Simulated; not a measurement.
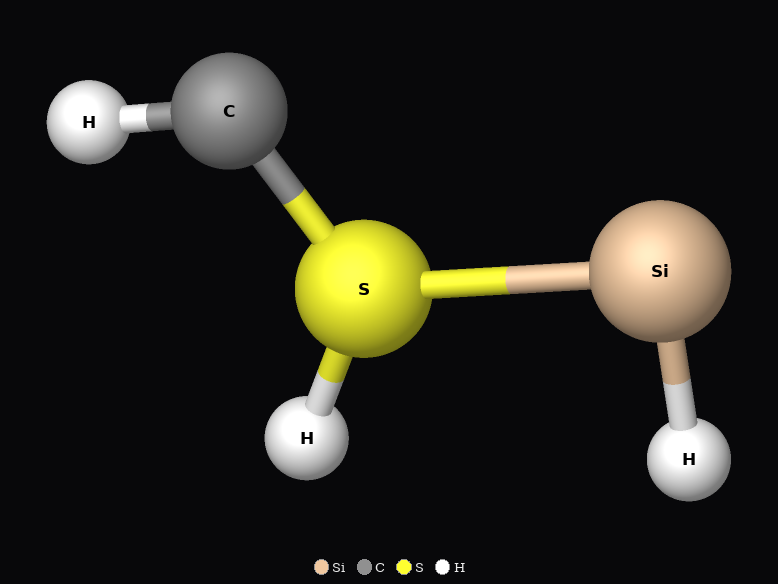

The species has charge +1 and is a spin singlet. The computed structure is the end point of a PBE0-D4/def2-TZVP optimisation. No frequency run is at hand to confirm it as a minimum. Method: RKS PBE0-D4/def2-TZVPP.

What does the calculation give?

The species is CH₃SSi⁺.
- HOMO energy (Kohn–Sham orbital): −12.96 eV
- LUMO energy (Kohn–Sham orbital): −9.22 eV
- HOMO–LUMO gap: 3.74 eV

The PBE0-D4/def2-TZVPP run behind this (6 atoms in its input) took 1.7 s (wall time) on 2 threads of Intel Xeon Platinum 8559C. The host was shared, and the program was a development build.
